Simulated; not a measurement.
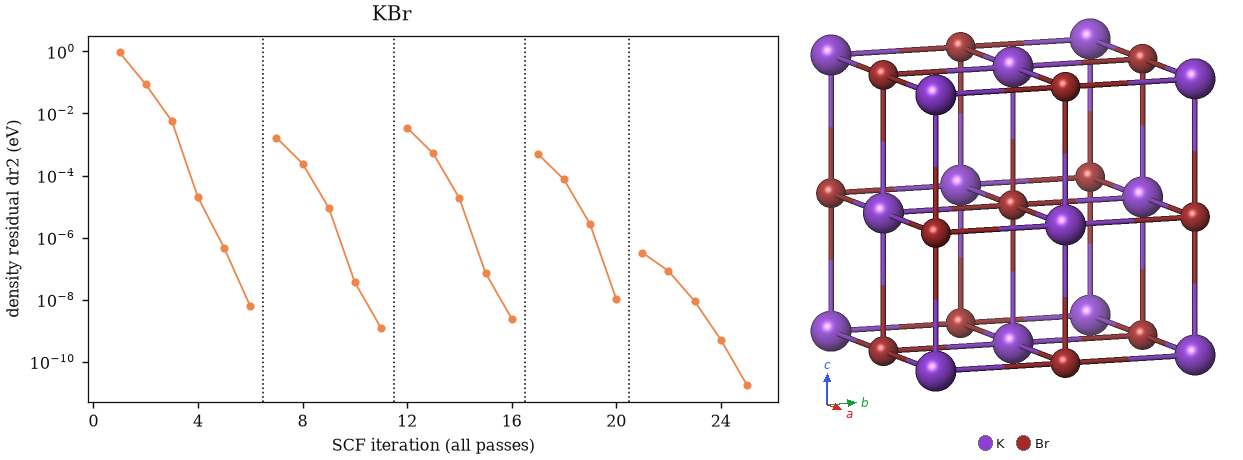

Beside the plot: the structure in its conventional cell.

The plot shows the SCF iterations of a calculation: density residual dr2. Each stretch between dotted lines is the SCF of one geometry step of a relaxation. Pass 5 re-solves the same geometry on a plane-wave basis chosen afresh for the new cell.

KBr (2 atoms in the cell), run with an electronic-structure code.

```
crystal:
  lattice:
    - [0.0, 3.30698, 3.30698]
    - [3.30698, 0.0, 3.30698]
    - [3.30698, 3.30698, 0.0]
  atoms:
    - { symbol: K, position: [0.0, 0.0, 0.0] }
    - { symbol: Br, position: [0.5, 0.5, 0.5] }
  symmetry: { tolerance: 0.0003 }
kpoints:
  mp_grid: { grid: [5, 5, 5], shift: [0, 0, 0] }
magnetization:
  spin_polarized: false
scf:
  occupations: { method: fermi_dirac, width: 0.0127 }
  max_iter: 100
hamiltonian:
  pseudopotentials: { kind: paw }
  xc: pbe
  hubbard: { sites: [{ species: Br, l: p, u_eff: 40.0 }] }
basis:
  ecutwfc: 420
output:
  forces: true
  stress: true
  eigenvalues: true
relax:
  max_steps: 40
  cell: {}
```

Launched with:
```bash
dft run input.yaml --threads 1 --pin off --max-ram 2560MiB --backend cpu --events-out ev --progress --plain --runs-dir out
```

### How did this run end?

It converged, after 25 iterations in all. There are 5 passes, of 6, 5, 5, 4 and 5 iterations. In pass 1, the residual falls at every step. The first pass is the longest because it starts from scratch; later ones start from the previous geometry's density. The relaxation met its thresholds.

### Is anything amiss with this input?

The input holds a fault (an enormous or negative U). The SCF closed all the same, which doesn't make the results meaningful for the real system.

The run behind this (2 atoms in its input) took 4.3 s (wall time) on one thread of Arm Neoverse V2. The host was shared, and the program was a development build.
